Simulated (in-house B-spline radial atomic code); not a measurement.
Atomic francium (Fr); electrons: [Rn] 7s1 (high spin). It is put inside a hard spherical wall of varying radius. Level of theory: scalar-relativistic (spin-free one-electron X2C) Hartree-Fock, spin-polarised, average of configuration, Fermi nucleus, hard spherical wall, basis-set limit. Computed with an in-house B-spline radial code. Wanted, and plotted below: the energy of other fillings against the starting one at the same radius, on a scale that is linear within ±10 eV and logarithmic beyond.

Against 7s1: 4f14 5d9 5f1 6s2 6p6 7s1 lies 67.1 eV above it at 8.25 bohr and never crosses it, ending at 106.9 eV at 1.53 bohr; 4f14 5d10 6s1 6p6 7s1 7f1 lies 52.5 eV above it at 8.25 bohr and never crosses it, ending at 717.5 eV at 1.53 bohr. At the tightest wall the lowest of the fillings run is 7s1; others weren't tried.

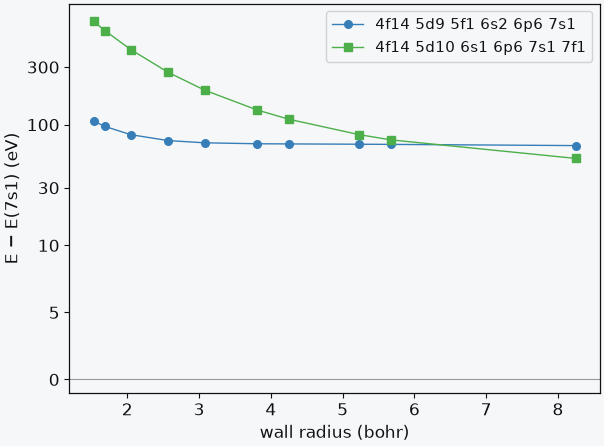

Timing: 30 timed runs behind this took 0.22 to 0.37 s of wall time each (median 0.29 s), on one thread (processor not recorded).
